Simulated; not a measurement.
# States layer by layer in F/Cr(100)

The density of states of F/Cr(100), projected onto the atoms of each layer (PBEsol, 5 × 5 k-points in the plane). Symbols along the top name the layers, the dashed line is the Fermi level. The brightest or darkest 1 % of values share one colour.

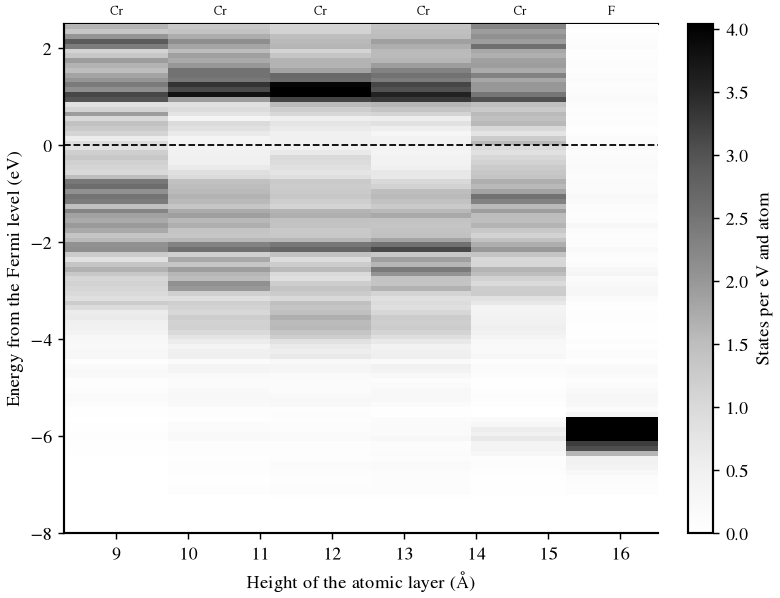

The filled F states in this window gather around −6.0 eV: 86 % of them lie within 0.75 eV of it. Within 1 eV of the Fermi level the Cr layers at 9.0 and 14.6 Å have the most states, 1.42 per eV and atom, and the F layer at 15.9 Å the fewest, 0.13. There is one F atom to 16.6 Å² of surface. F sits on the upper face alone, in hollows; whether it would rather sit elsewhere isn't told here. The lower face is bare. Only some of the empty bands were computed, so the map stops below the last of them and may lack states near its top.

Run time: 14 min on 4 threads of Arm Neoverse V2, shared host (relaxation of atoms and DOS, PBEsol, spin-polarised, Cr10F, 22 atoms, k-mesh 5×5×1, cutoff 420 eV).
